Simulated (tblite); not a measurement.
**Geometry relaxation, with input and output: C4H3F2S (part 1 of 3)**

System: C4H3F2S, multiplicity 2, SMILES FC1=C(F)S[CH]C1.
Method: GFN2-xTB geometry optimisation, gas phase (tblite 0.8.0).

It belongs to a series of runs on one base structure; here: H added to aryl C.

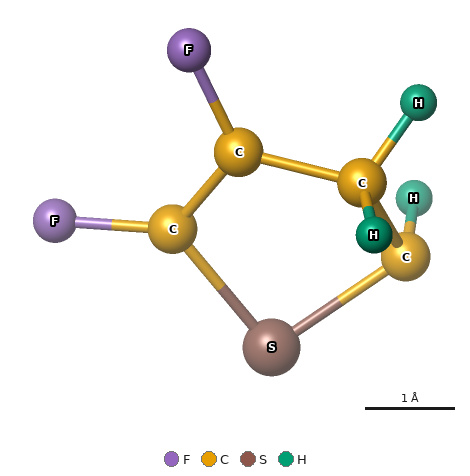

Fig. 1: The starting structure (ball-and-stick view, seen at a tilt). Bond lengths as drawn: C–C 1.33 to 1.51 Å, C–F 1.36 to 1.38 Å, C–H 1.11 to 1.12 Å and C–S 1.82 to 1.84 Å.

**Input file**
```
{"job": {"kind": "relax", "xc": "GFN2-xTB", "basis": "xTB"}, "charge": 0, "multiplicity": 2}
F      0.625900     2.089700     0.374100
C      0.367100     0.789400    -0.010200
C      1.371800    -0.028000    -0.331200
F      2.689300     0.290200    -0.369100
S      0.607900    -1.631800    -0.732400
C     -0.942400    -1.278800     0.200000
C     -0.957200     0.210900    -0.071600
H     -0.760900    -1.440700     1.294100
H     -1.621200     0.640200     0.710100
H     -1.371400     0.363600    -1.086300
```

The first line tells a small driver script what to run in tblite; the rest is the geometry in Å.

Launched with:
```bash
OMP_NUM_THREADS=1 python <driver script> task.json out
```

**What the program printed**
```
step      E/eV     max force
  0    -616.63791    3.169
  1    -616.96410    2.317
  2    -617.14777    1.122
  3    -617.29509    1.040
  4    -617.35913    0.811
  5    -617.40855    0.699
  6    -617.44421    0.674
  7    -617.51101    1.001
  8    -617.55082    0.947
  9    -617.60125    0.667
 10    -617.63585    0.604
 11    -617.67986    0.763
 12    -617.75729    1.122
 13    -617.84130    1.043
 14    -617.88988    0.628
 15    -617.84464    2.010
 16    -617.92400    0.367
 17    -617.93404    0.299
 18    -617.95164    0.483
 19    -617.95965    0.338
 20    -617.97083    0.238
 21    -617.98174    0.256
 22    -618.00242    0.257
 23    -618.01390    0.392
 24    -618.01188    0.522
 25    -618.02208    0.227
 26    -618.02471    0.198
 27    -618.02844    0.138
 28    -618.02982    0.125
 29    -618.03251    0.112
 30    -618.03369    0.090
 31    -618.03459    0.050
 32    -618.03503    0.054
 33    -618.03543    0.059
 34    -618.03577    0.044
 35    -618.03603    0.042
 36    -618.03621    0.036
 37    -618.03636    0.033
 38    -618.03649    0.031
 39    -618.03660    0.033
 40    -618.03673    0.039
 41    -618.03689    0.039
 42    -618.03707    0.039
 43    -618.03723    0.028
 44    -618.03733    0.023
 45    -618.03740    0.028
 46    -618.03746    0.035
 47    -618.03754    0.034
 48    -618.03761    0.025
 49    -618.03767    0.018
 50    -618.03770    0.014
 51    -618.03771    0.012
 52    -618.03773    0.011
 53    -618.03774    0.011
 54    -618.03775    0.007
```

**Trajectory as extended XYZ (Å, eV, eV/Å), 55 frames, from step=0 to step=54**
```
10
Properties=species:S:1:pos:R:3:forces:R:3 step=0 energy=-616.63791
F     0.6259    2.0897    0.3741   -0.6900  -1.0790  -0.3810
C     0.3671    0.7894   -0.0102    2.3370   1.5590   0.3780
C     1.3718   -0.0280   -0.3312   -0.0200   0.0610  -0.2510
F     2.6893    0.2902   -0.3691   -1.2370  -0.7160  -0.1490
S     0.6079   -1.6318   -0.7324    0.1710  -0.7250   0.8710
C    -0.9424   -1.2788    0.2000    2.9720   1.0970  -0.0840
C    -0.9572    0.2109   -0.0716   -2.8540  -0.0090   1.0900
H    -0.7609   -1.4407    1.2941   -0.6700  -0.6730  -1.1430
H    -1.6212    0.6402    0.7101    0.1210   0.3030  -0.6790
H    -1.3714    0.3636   -1.0863   -0.1290   0.1830   0.3480
10
Properties=species:S:1:pos:R:3:forces:R:3 step=1 energy=-616.96410
F     0.6160    2.0743    0.3687   -0.3030   0.1460  -0.0310
C     0.4004    0.8117   -0.0048   -0.2770  -0.0710   0.0850
C     1.3715   -0.0271   -0.3348   -0.2600  -0.2110  -0.2910
F     2.6717    0.2799   -0.3713   -0.4060  -0.5980  -0.2030
S     0.6103   -1.6421   -0.7200    0.2910  -0.4280   0.7560
C    -0.9000   -1.2631    0.1988    2.1370   0.8910  -0.0810
C    -0.9979    0.2107   -0.0560    0.1070   0.1910   0.0410
H    -0.7705   -1.4504    1.2777   -0.5360  -0.7180  -0.7470
H    -1.6194    0.6445    0.7004   -0.5630   0.6040   0.1290
H    -1.3732    0.3662   -1.0813   -0.1910   0.1950   0.3420
10
Properties=species:S:1:pos:R:3:forces:R:3 step=2 energy=-617.14777
F     0.6064    2.0717    0.3661   -0.1150   0.5870   0.0830
C     0.4069    0.8183   -0.0011   -0.7350  -0.5650  -0.1210
C     1.3661   -0.0311   -0.3419   -0.5200  -0.1030  -0.1900
F     2.6571    0.2642   -0.3761    0.1080  -0.4670  -0.2370
S     0.6171   -1.6545   -0.7003    0.6320  -0.3000   0.4800
C    -0.8416   -1.2395    0.1967    1.0120   0.4850  -0.0170
C    -1.0105    0.2145   -0.0496    0.8290   0.4250  -0.0930
H    -0.7848   -1.4683    1.2568   -0.4240  -0.7250  -0.3350
H    -1.6301    0.6582    0.6995   -0.5570   0.4780   0.2110
H    -1.3777    0.3711   -1.0726   -0.2290   0.1860   0.2190
10
Properties=species:S:1:pos:R:3:forces:R:3 step=3 energy=-617.29509
F     0.5938    2.0799    0.3646    0.0000   0.3150  -0.0290
C     0.4049    0.8159   -0.0003   -0.9570   0.2020  -0.0080
C     1.3486   -0.0355   -0.3525    0.1900  -0.1710  -0.2150
F     2.6449    0.2385   -0.3862    0.1570  -0.3370  -0.2450
S     0.6396   -1.6739   -0.6712    1.0240  -0.1560   0.0950
C    -0.7647   -1.2069    0.1947   -0.4690  -0.0340   0.3890
C    -1.0122    0.2285   -0.0417    0.8970   0.4960  -0.0460
H    -0.8082   -1.5022    1.2295   -0.3550  -0.6590  -0.1190
H    -1.6503    0.6805    0.7005   -0.2580   0.1730   0.0740
H    -1.3873    0.3799   -1.0599   -0.2300   0.1720   0.1040
10
Properties=species:S:1:pos:R:3:forces:R:3 step=4 energy=-617.35913
F     0.5871    2.0860    0.3625    0.0650   0.3640  -0.0440
C     0.3917    0.8228    0.0011    0.1510  -0.2640  -0.2970
C     1.3457   -0.0405   -0.3613   -0.4520   0.4070   0.0770
F     2.6395    0.2204   -0.3950    0.3450  -0.1790  -0.2460
S     0.6673   -1.6861   -0.6558    0.7900   0.0750   0.1690
C    -0.7352   -1.1918    0.2009   -0.7280  -0.2180   0.1950
C    -1.0032    0.2428   -0.0371    0.3770   0.2770   0.0730
H    -0.8257   -1.5291    1.2135   -0.3420  -0.6020   0.0190
H    -1.6629    0.6933    0.7007   -0.0220   0.0050  -0.0500
H    -1.3956    0.3870   -1.0520   -0.1840   0.1360   0.1020
10
Properties=species:S:1:pos:R:3:forces:R:3 step=5 energy=-617.40855
F     0.5820    2.0975    0.3596    0.0830   0.0450  -0.1680
C     0.3875    0.8235   -0.0037    0.2690   0.5670  -0.0610
C     1.3329   -0.0358   -0.3672    0.4390   0.1010  -0.0450
F     2.6405    0.2008   -0.4075    0.0210  -0.0670  -0.2120
S     0.7053   -1.6955   -0.6376    0.2140   0.3600   0.4020
C    -0.7194   -1.1816    0.2092   -0.5860  -0.3640  -0.1130
C    -0.9915    0.2596   -0.0308   -0.2200  -0.1750   0.0990
H    -0.8481   -1.5646    1.1987   -0.3370  -0.4910   0.0440
H    -1.6740    0.7049    0.6994    0.2070  -0.0760  -0.0960
H    -1.4063    0.3959   -1.0426   -0.0900   0.1000   0.1480
10
Properties=species:S:1:pos:R:3:forces:R:3 step=6 energy=-617.44421
F     0.5812    2.1053    0.3554    0.1000   0.0980  -0.1760
C     0.3872    0.8327   -0.0074    0.4830   0.3170  -0.1090
C     1.3343   -0.0322   -0.3711    0.2470   0.2300   0.0490
F     2.6421    0.1897   -0.4176    0.1110   0.0440  -0.2000
S     0.7288   -1.6936   -0.6214   -0.1530   0.3970   0.5230
C    -0.7229   -1.1831    0.2114   -0.3220  -0.3400  -0.2200
C    -0.9866    0.2653   -0.0268   -0.3600  -0.3610   0.1140
H    -0.8653   -1.5914    1.1924   -0.3260  -0.3700  -0.0790
H    -1.6766    0.7097    0.6978    0.2580  -0.0820  -0.0490
H    -1.4133    0.4022   -1.0352   -0.0380   0.0660   0.1480
10
Properties=species:S:1:pos:R:3:forces:R:3 step=7 energy=-617.51101
F     0.5827    2.1273    0.3426    0.0870   0.1220  -0.2180
C     0.3953    0.8550   -0.0190    0.2720  -0.0450  -0.0470
C     1.3404   -0.0176   -0.3775    0.1780   0.2530   0.1360
F     2.6514    0.1681   -0.4446    0.2030   0.2660  -0.1690
S     0.7738   -1.6800   -0.5734   -0.7540   0.2420   0.6120
C    -0.7382   -1.1949    0.2114    0.1960  -0.1980  -0.2170
C    -0.9803    0.2686   -0.0165   -0.2550  -0.4890   0.0780
H    -0.9103   -1.6574    1.1757   -0.2810  -0.0570  -0.4250
H    -1.6766    0.7184    0.6949    0.2850  -0.0710   0.1300
H    -1.4294    0.4172   -1.0161    0.0680  -0.0230   0.1200
10
Properties=species:S:1:pos:R:3:forces:R:3 step=8 energy=-617.55082
F     0.5858    2.1422    0.3313    0.0310   0.0810  -0.2480
C     0.4018    0.8679   -0.0263    0.0590  -0.2330   0.0170
C     1.3491   -0.0053   -0.3788    0.0810   0.1800   0.1710
F     2.6610    0.1610   -0.4631    0.2070   0.3560  -0.1490
S     0.7879   -1.6675   -0.5367   -0.7920   0.0420   0.5170
C    -0.7491   -1.2070    0.2087    0.3840  -0.0010  -0.1640
C    -0.9784    0.2628   -0.0099   -0.0590  -0.3400   0.0390
H    -0.9406   -1.6960    1.1601   -0.2730   0.0680  -0.5160
H    -1.6712    0.7214    0.6957    0.2520  -0.0700   0.2470
H    -1.4374    0.4253   -1.0034    0.1100  -0.0840   0.0870
10
Properties=species:S:1:pos:R:3:forces:R:3 step=9 energy=-617.60125
F     0.5893    2.1621    0.3110   -0.0670  -0.0210  -0.2880
C     0.4093    0.8816   -0.0344   -0.1580  -0.3300   0.1030
C     1.3628    0.0127   -0.3778    0.0080  -0.0490   0.1860
F     2.6764    0.1580   -0.4905    0.0860   0.4160  -0.1110
S     0.7937   -1.6527   -0.4791   -0.3910  -0.1950   0.2340
C    -0.7544   -1.2205    0.2028    0.2790   0.2030   0.0750
C    -0.9760    0.2513   -0.0002    0.1670   0.0230  -0.0100
H    -0.9866   -1.7460    1.1288   -0.2670   0.2010  -0.5770
H    -1.6596    0.7241    0.7019    0.2080  -0.1010   0.3620
H    -1.4460    0.4341   -0.9850    0.1340  -0.1470   0.0280
10
Properties=species:S:1:pos:R:3:forces:R:3 step=10 energy=-617.63585
F     0.5896    2.1743    0.2915   -0.1280  -0.1100  -0.3080
C     0.4126    0.8866   -0.0375   -0.1830  -0.2780   0.1270
C     1.3727    0.0231   -0.3742   -0.0160  -0.2440   0.1830
F     2.6868    0.1629   -0.5114   -0.0670   0.4080  -0.0700
S     0.7923   -1.6471   -0.4352    0.1530  -0.2940  -0.0250
C    -0.7507   -1.2247    0.2008   -0.0080   0.3270   0.2080
C    -0.9730    0.2449    0.0069    0.2390   0.2580   0.0060
H    -1.0237   -1.7773    1.0957   -0.2900   0.2170  -0.4830
H    -1.6481    0.7245    0.7126    0.1830  -0.1280   0.3880
H    -1.4495    0.4376   -0.9716    0.1160  -0.1550  -0.0250
10
Properties=species:S:1:pos:R:3:forces:R:3 step=11 energy=-617.67986
F     0.5863    2.1874    0.2613   -0.1600  -0.2130  -0.3210
C     0.4151    0.8886   -0.0391   -0.1040  -0.1420   0.1140
C     1.3831    0.0304   -0.3673    0.0100  -0.4300   0.1710
F     2.6961    0.1738   -0.5394   -0.2590   0.3780  -0.0040
S     0.7988   -1.6472   -0.3797    0.6680  -0.2800  -0.2400
C    -0.7415   -1.2208    0.2024   -0.3180   0.2700   0.3320
C    -0.9665    0.2434    0.0173    0.2030   0.4130   0.0420
H    -1.0774   -1.8154    1.0440   -0.2910   0.2660  -0.3980
H    -1.6321    0.7244    0.7324    0.1700  -0.1410   0.3690
H    -1.4529    0.4401   -0.9545    0.0800  -0.1210  -0.0660
10
Properties=species:S:1:pos:R:3:forces:R:3 step=12 energy=-617.75729
F     0.5767    2.2058    0.2002   -0.1570  -0.3770  -0.3210
C     0.4195    0.8874   -0.0397    0.1020   0.0900   0.0380
C     1.4005    0.0343   -0.3505    0.0390  -0.5630   0.1410
F     2.7066    0.2025   -0.5886   -0.5470   0.2640   0.1400
S     0.8221   -1.6532   -0.2852    1.0550  -0.1190  -0.3640
C    -0.7285   -1.2082    0.2118   -0.5190  -0.0850   0.4760
C    -0.9525    0.2483    0.0371    0.0480   0.4390   0.1030
H    -1.1793   -1.8752    0.9414   -0.1580   0.4680  -0.4180
H    -1.5994    0.7213    0.7765    0.1340  -0.1060   0.2840
H    -1.4568    0.4417   -0.9255    0.0030  -0.0110  -0.0790
10
Properties=species:S:1:pos:R:3:forces:R:3 step=13 energy=-617.84130
F     0.5626    2.2126    0.1237   -0.0710  -0.4880  -0.2760
C     0.4258    0.8760   -0.0364    0.3190   0.3400  -0.0990
C     1.4192    0.0238   -0.3227    0.0070  -0.3580   0.0510
F     2.7064    0.2543   -0.6348   -0.7440  -0.0170   0.3210
S     0.8488   -1.6653   -0.1951    0.9930   0.0630  -0.3140
C    -0.7200   -1.1938    0.2320   -0.2720  -0.3430   0.3370
C    -0.9369    0.2590    0.0583   -0.1530   0.1470   0.2290
H    -1.2880   -1.9095    0.8136   -0.0230   0.4880  -0.3150
H    -1.5549    0.7106    0.8383    0.0620  -0.0010   0.0710
H    -1.4542    0.4370   -0.8995   -0.1170   0.1700  -0.0040
10
Properties=species:S:1:pos:R:3:forces:R:3 step=14 energy=-617.88988
F     0.5536    2.2017    0.0887    0.0710  -0.2370  -0.2260
C     0.4305    0.8666   -0.0336    0.1730   0.2600  -0.1420
C     1.4216    0.0084   -0.3077   -0.0580  -0.0930   0.0030
F     2.6901    0.2820   -0.6419   -0.4690  -0.1410   0.3030
S     0.8674   -1.6763   -0.1742    0.5850   0.1390  -0.1820
C    -0.7104   -1.1858    0.2471    0.1320  -0.1630   0.0550
C    -0.9320    0.2675    0.0686   -0.1500  -0.1940   0.2190
H    -1.3248   -1.8982    0.7545   -0.1710   0.1380  -0.0910
H    -1.5361    0.7049    0.8690    0.0310   0.0510  -0.0630
H    -1.4509    0.4338   -0.8930   -0.1460   0.2400   0.1250
10
Properties=species:S:1:pos:R:3:forces:R:3 step=15 energy=-617.84464
F     0.5389    2.2036    0.0158    0.2520  -0.0380  -0.2160
C     0.4408    0.8676   -0.0383   -0.1350   0.0630  -0.1060
C     1.4264   -0.0035   -0.2899    0.0180   0.2070  -0.0540
F     2.6678    0.3049   -0.6760   -0.1240  -0.1840   0.3030
S     0.9325   -1.6887   -0.0909   -0.2720   0.4190  -0.0580
C    -0.6752   -1.1714    0.2695   -0.9350  -1.5810   0.6530
C    -0.9196    0.2802    0.0985   -0.0890  -0.5040  -0.0350
H    -1.4333   -1.9413    0.6311    1.3060   1.3610  -0.6950
H    -1.5082    0.7086    0.9182    0.0620   0.0390  -0.1380
H    -1.4612    0.4447   -0.8606   -0.0820   0.2180   0.3470
10
Properties=species:S:1:pos:R:3:forces:R:3 step=16 energy=-617.92400
F     0.5490    2.1911    0.0563    0.1960   0.2370  -0.1890
C     0.4350    0.8660   -0.0374   -0.2530  -0.1840  -0.0750
C     1.4166   -0.0036   -0.2995   -0.2050   0.1340   0.0300
F     2.6643    0.2902   -0.6393    0.2110  -0.0570   0.1340
S     0.9049   -1.6815   -0.1599   -0.1640   0.1050   0.0240
C    -0.6920   -1.1852    0.2622    0.3560  -0.0520  -0.0710
C    -0.9293    0.2692    0.0833    0.0210  -0.3300  -0.0100
H    -1.3570   -1.8909    0.7038   -0.1010  -0.0390  -0.0670
H    -1.5264    0.7071    0.8880    0.0330   0.0240  -0.0550
H    -1.4562    0.4422   -0.8802   -0.0940   0.1620   0.2800
10
Properties=species:S:1:pos:R:3:forces:R:3 step=17 energy=-617.93404
F     0.5508    2.1960    0.0433    0.1360   0.0510  -0.1920
C     0.4334    0.8656   -0.0390   -0.1570  -0.0260  -0.0730
C     1.4183   -0.0014   -0.2963   -0.0970   0.1280  -0.0080
F     2.6675    0.2941   -0.6445    0.0490  -0.0970   0.1880
S     0.9078   -1.6790   -0.1452   -0.0810   0.0500  -0.0070
C    -0.6908   -1.1889    0.2643    0.2240  -0.0900   0.0030
C    -0.9276    0.2647    0.0866   -0.0060  -0.2140   0.0300
H    -1.3722   -1.8979    0.6860    0.0260   0.0550  -0.1270
H    -1.5198    0.7063    0.8939    0.0260   0.0040  -0.0500
H    -1.4584    0.4452   -0.8716   -0.1200   0.1390   0.2360
```

Run time: the GFN2-xTB geometry optimisation behind this (10 atoms in its input) needed 0.22 s of wall time on one thread of Arm Neoverse V2, with a peak memory of 0.18 GiB. The host was shared with other jobs, which can slow a run.
